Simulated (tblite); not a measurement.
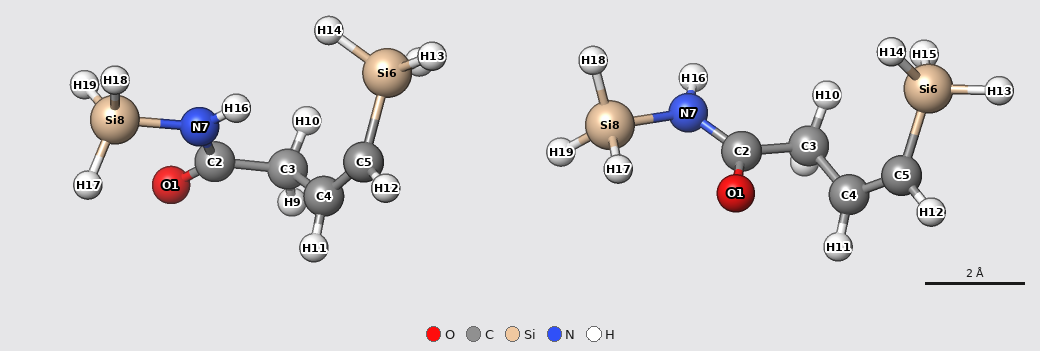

Two geometries of C4H11NOSi2, drawn at one scale. One is the start of a relaxation, the other its converged end. A ball-and-stick model, seen face on.

Method: GFN2-xTB geometry optimisation, gas phase (tblite). 

### Which of the two is the end point?

The left one is the relaxed one. The energy falls by 21.4 kcal/mol in 296 geometry steps. The atom that moves furthest after the best rigid fit is H16 (2.66 Å). Largest moves by element: H 2.66 Å, O 2.44 Å, N 1.14 Å, C 0.70 Å, Si 0.65 Å. Among the contacts that change: O1–Si8 2.965 → 2.730 Å, C2–N7 1.415 → 1.344 Å, N7–H16 1.070 → 1.007 Å, N7–Si8 1.808 → 1.756 Å. Bond angles that change, for instance: C3–C4–H11 122.3° → 114.2°, O1–C2–C3 115.7° → 123.7°, C2–C3–C4 103.8° → 110.4°. Among other motions, groups turn about C2–C3 by about 125°, N7–Si8 by about 55°, C5–Si6 by about 20°.

Run time: the GFN2-xTB geometry optimisation behind this (19 atoms in its input) needed 2.5 s on one thread of Arm Neoverse V1, with a peak memory of 0.18 GiB. The host was shared with other jobs.
